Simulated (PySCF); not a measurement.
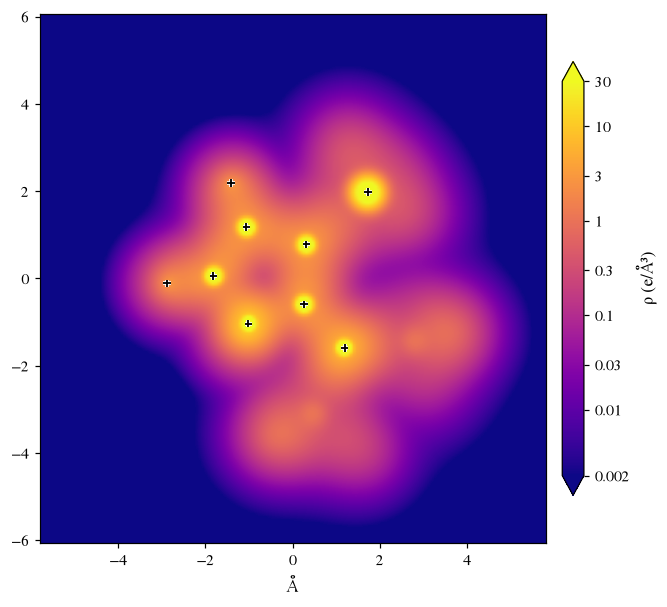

The electron density on a plane through atoms (crosses mark nuclei in the plane).

These are results of PySCF 2.14.0, PBE0/pcSseg-1, SCF density, gas phase, non-relativistic, not measurements.

Candidates:
A. CH$_{8}$B$_{2}$OSi (SMILES BB[SiH2]OC)
B. C$_{2}$H$_{10}$Cl$_{2}$Si$_{4}$
C. C$_{4}$H$_{11}$NOSi$_{3}$ (SMILES [SiH3]c1ccoc1N([SiH3])[SiH3])

Which candidate gave the map?

Candidate C: C$_{4}$H$_{11}$NOSi$_{3}$ on the plane of atoms C3, C4 and H14, which holds Si, C, O, N and H. C–C (1.35 Å): ρ is about 2.2 e/Å³ halfway. C–O (1.35 Å): ρ at the midpoint is about 2.4 e/Å³, with its minimum of 2 e/Å³ about 0.5 Å from C.

Time and hardware: 3 timed runs behind this (PBE0/pcSseg-1 NMR shielding; inputs of 13 to 20 atoms) took 28 s to 2 min of wall time each, on one thread of Arm Neoverse N1. The hosts were shared, so the times are rough.
